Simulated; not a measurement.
# NaCNSe: infrared and Raman lines

NaCNSe (space group R3m, No. 160), with a = 4.213 Å and c = 16.881 Å. The modes were computed with PBEsol by linear response (a plane-wave cutoff of 420 eV and 6 × 6 × 6 k-points), at the computed lattice constants. Each line is drawn with a width of 10 cm⁻¹, chosen for the plot; the lines are those of transverse modes, and the longitudinal ones of polar modes lie higher.

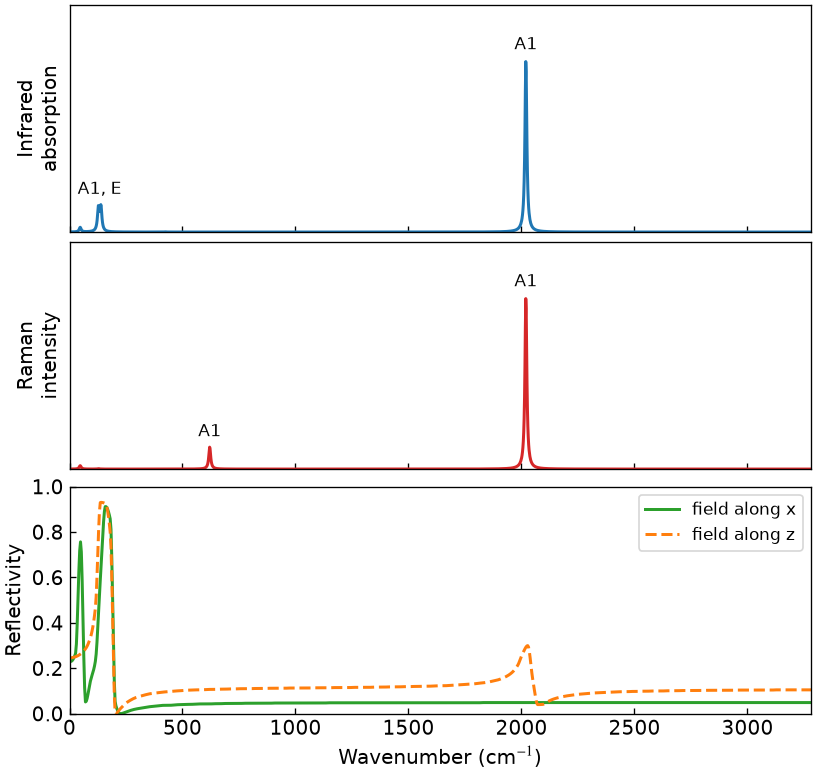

Of the 12 modes at the zone centre three are acoustic. The other 9 lie at six frequencies. The strongest infrared line is the A1 one at 2019.4 cm⁻¹. The strongest Raman line is the A1 one at 2019.4 cm⁻¹. The crystal lacks a centre of inversion, which lets modes appear in both spectra: 47 and 2019 cm⁻¹. With the field along x more than 80 % of the light is reflected from about 150 to 180 cm⁻¹: the reststrahlen band. The reflectivity treats each mode as an oscillator whose damping is assumed to be 2 % of its frequency. Away from the zone centre this structure has imaginary frequencies with PBEsol, so it isn't stable at this level.

The structure was drawn up for calculations; no measured crystal of this kind stands behind it.

The run (DFPT phonons and Raman tensors, PBEsol, NaCSeN, 4 atoms, k-mesh 6×6×6, cutoff 420 eV) took 1.8 min on 4 threads of Intel Xeon 6975P-C (Granite Rapids), shared host.
